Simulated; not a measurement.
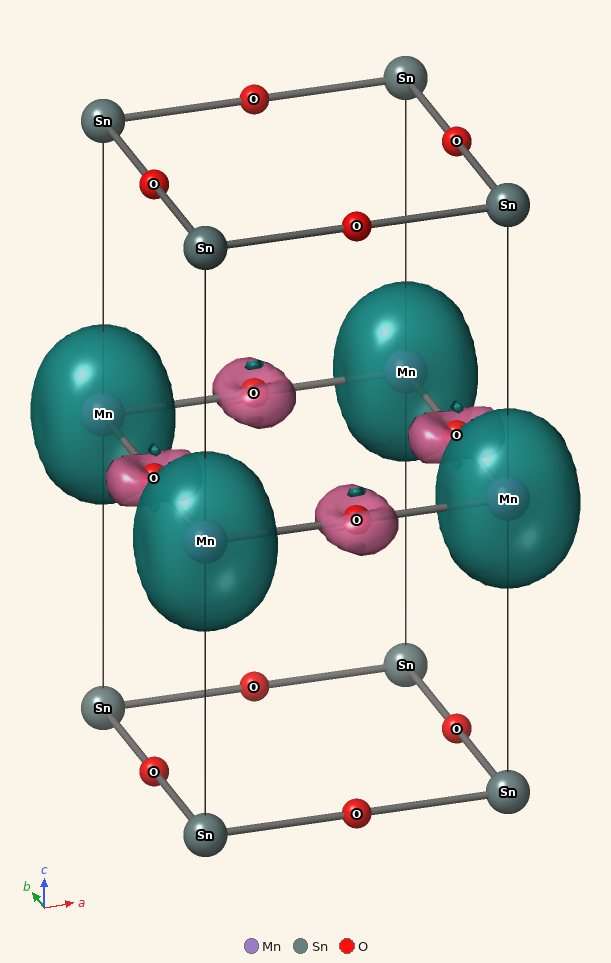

Figure. MnSnO4. Isosurfaces of the magnetisation density (up minus down) at +0.15 (teal) and −0.15 e/Å³ (pink), seen at an oblique angle. Sticks mark near contacts.

Space group P4/mmm; a structure generated by program, which may or may not match a known phase; spin-polarised.

The calculation used an electronic-structure code, DFT PBE+D3(BJ), scalar-relativistic, plane waves, PAW.

The density is the valence pseudo-density of a PAW calculation; it isn't the true density close to the nuclei.

**Which atoms carry the moments, and with what signs?**

The largest spin moments sit on Mn: +2.7 μB in one cell of 6 atoms, with smaller moments on other sites: O (up to −0.13 μB): parallel main moments, as they must be, since the calculation's own cell holds one magnetic site. The cell of the calculation (6 atoms) carries 3.1 μB of net spin moment.

Time and hardware: the PBE+D3(BJ) cell relaxation behind this (6 atoms in its input) took 10 min of wall time on one thread of Intel Xeon at 2.5 GHz (Skylake/Cascade Lake), with a peak memory of 0.76 GiB. The host was shared, and the program was a development build.
